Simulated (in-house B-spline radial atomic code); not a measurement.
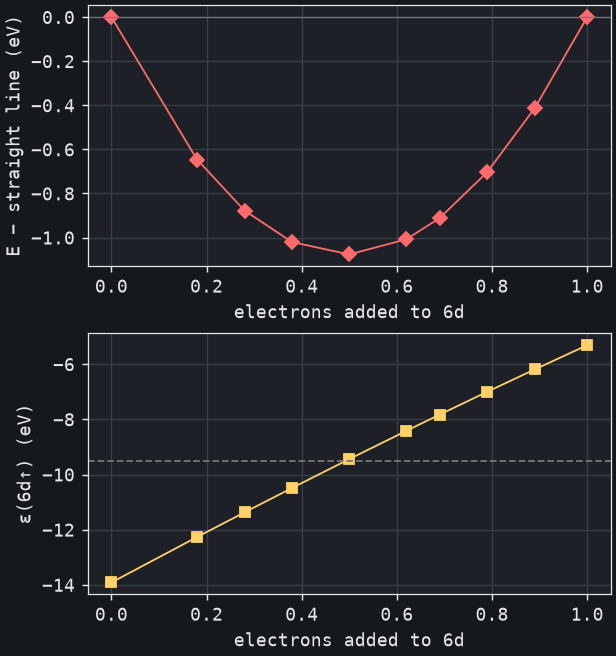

Computed with an in-house B-spline radial code: scalar-relativistic (spin-free one-electron X2C) PBEsol, spin-polarised, spherical fractional occupations, Fermi nucleus, basis-set limit. The occupation of the 6d shell is varied from Bh⁺ ([Rn] 5f14 6d4 7s2 (high spin)) to Bh ([Rn] 5f14 6d5 7s2 (high spin)), with spherical fractional occupations. The plot shows the total energy less the straight line between the end points, and the eigenvalue of 6d↑ (the dashed line is minus the energy to take the whole electron out).

**Is the energy convex or concave in the occupation, and by how much?**

The curve is convex (below the straight line), with the largest deviation among the points computed, −1.08 eV, at 0.5. The end points differ by 9.50 eV, the energy to take the electron out. The eigenvalue, which is the slope of the energy (Janak's theorem), moves from −13.9 eV at 0 to −5.31 eV at 1; for a straight line it would stay constant, and a parabola would sag by an eighth of this change, scaled to a whole electron, 1.07 eV. Convexity is the mark of the delocalisation error, which puts fractional charges too low; for p, d and f shells the spherical spreading of the fraction adds to it.

Timing: 10 timed runs behind this took 0.2 to 0.31 s of wall time each (median 0.22 s), on one thread (processor not recorded).
